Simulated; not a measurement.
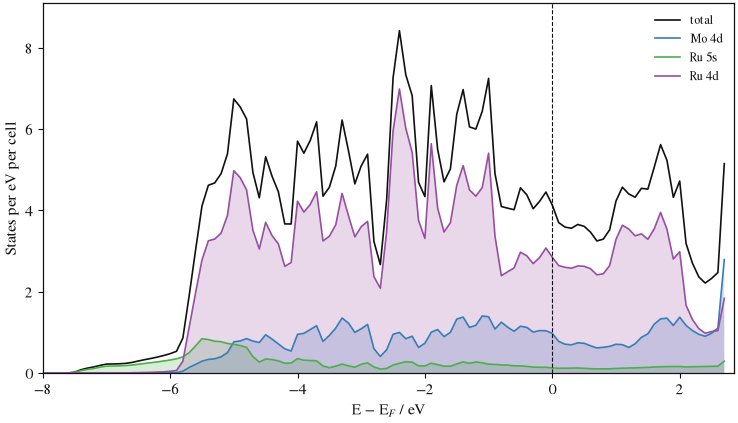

Density of states. Energies are counted from the Fermi level. The partial curves are projected on Löwdin-orthogonalised atomic shells.

Calculation on MoRu$_{3}$, space group P-6m2 (No. 187), 4 atoms in the cell; a = 2.74 Å, b = 2.74 Å, c = 8.75 Å, α = 90.00°, β = 90.00°, γ = 120.00°.

Method: DFT PBE, scalar-relativistic, plane waves, PAW, no spin polarisation, 18×18×6 k mesh, 420 eV cutoff, Gaussian smearing of 0.1 eV.

> What is the density of states at the Fermi level?

It is a metal. The density of states at the Fermi level is about 4 per eV and cell (mean within 0.25 eV), or 1 per atom.

> Which states dominate at the Fermi level?

By projected weight, the states within 0.3 eV of the Fermi level are Ru 4d (70 %) and Mo 4d (25 %).

> Where is the centre of the Ru 4d band?

Over the range shown, the centre of the Ru 4d weight lies 1.8 eV below the Fermi level, and about 70 % of the shell is filled.

The structure is an invented one, so it need not be a known or stable phase.

Time and hardware: the PBE single point behind this (4 atoms in its input) needed 1.8 min of wall time on one thread of Arm Neoverse V2, with a peak memory of 0.62 GiB. The host was shared, and the program was a development build.
